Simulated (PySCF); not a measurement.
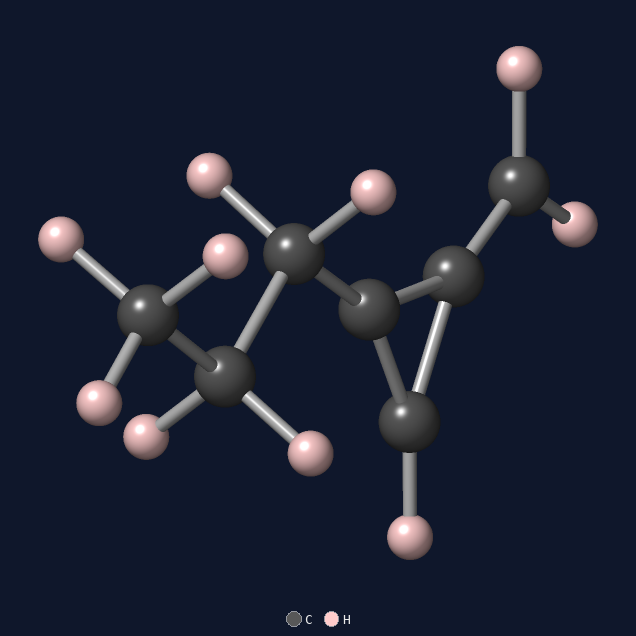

Figure drawn from computed geometries.

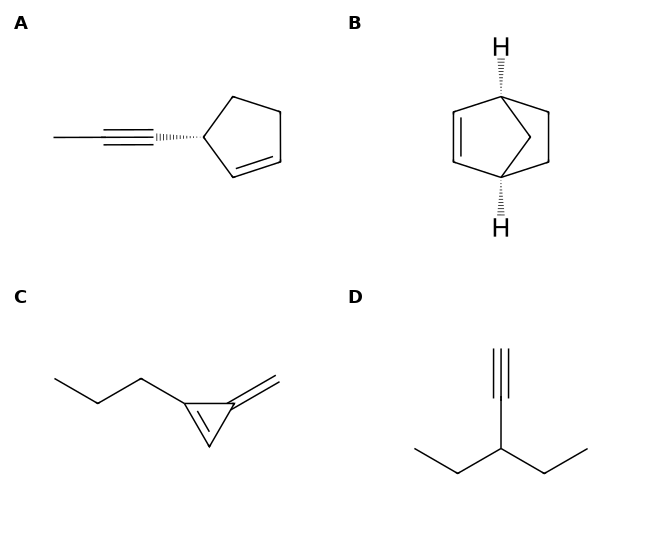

The first picture shows one of the molecules drawn in the second. Which?

C, `C=C1C=C1CCC`.

Timing: 4 timed runs behind this (inputs of 17 to 19 atoms) took 15 to 28 s of wall time each, on one thread (processor not recorded).
